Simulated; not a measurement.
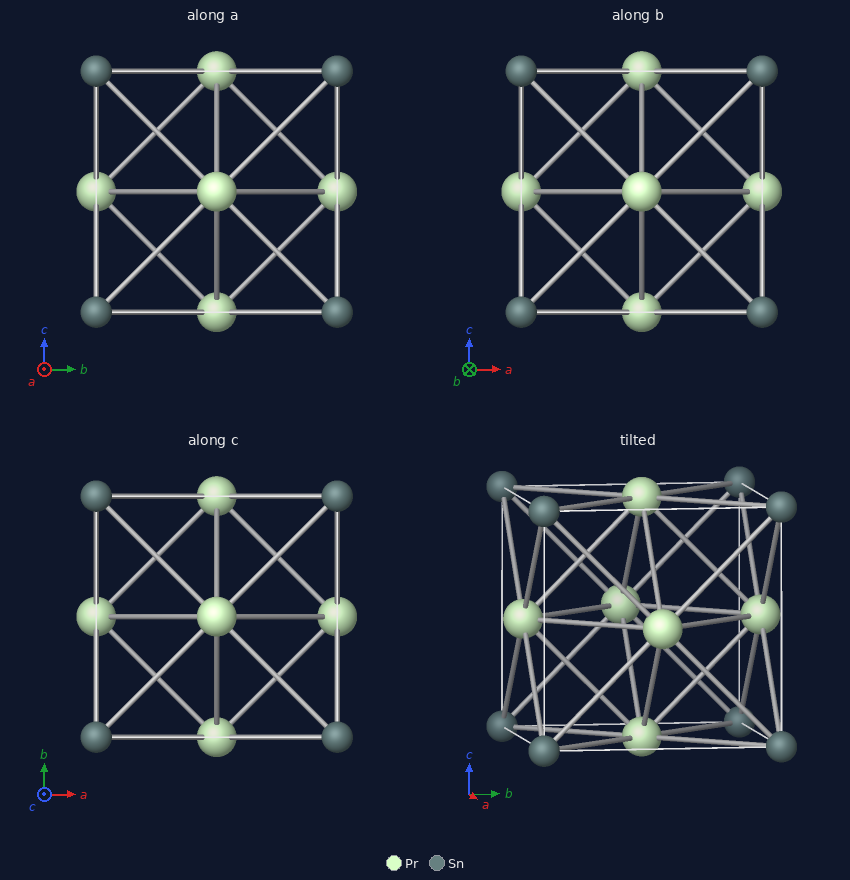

We look at a ball-and-stick model of the crystal along the a axis, along the b axis, along the c axis and slightly off an axis. The conventional unit cell is outlined; an atom on or near a face, edge or corner is repeated at each equivalent position.

Lattice parameters: a = 4.9900 Å, b = 4.9900 Å, c = 4.9900 Å, α = 90.000°, β = 90.000°, γ = 90.000°.

Question: Give the structure in the form of a CIF in P1 with every atom of the cell.

Answer:
```cif
data_structure
_symmetry_space_group_name_H-M 'P 1'
_symmetry_Int_Tables_number 1
_cell_length_a 4.9900
_cell_length_b 4.9900
_cell_length_c 4.9900
_cell_angle_alpha 90.000
_cell_angle_beta 90.000
_cell_angle_gamma 90.000
_cell_volume 124.25
loop_
_atom_site_label
_atom_site_type_symbol
_atom_site_fract_x
_atom_site_fract_y
_atom_site_fract_z
_atom_site_occupancy
Pr1 Pr 0.0000 0.5000 0.5000 1
Pr2 Pr 0.5000 0.5000 0.0000 1
Pr3 Pr 0.5000 0.0000 0.5000 1
Sn1 Sn 0.0000 0.0000 0.0000 1
```

Provenance: a structure type known for this compound. Earlier steps of the study, as a rule a relaxation of our own, may have changed the cell and positions, so they can lie some per cent off the listed ones. It was set up as input for a calculation with the program.

Run time: the LDA+U single point with spin-orbit coupling behind this (4 atoms in its input) was stopped at its time limit after 8.8 min of wall time on 4 threads of Arm Neoverse V1, with a peak memory of 1.9 GiB. The host was shared, so the time is rough. The program was a development build.
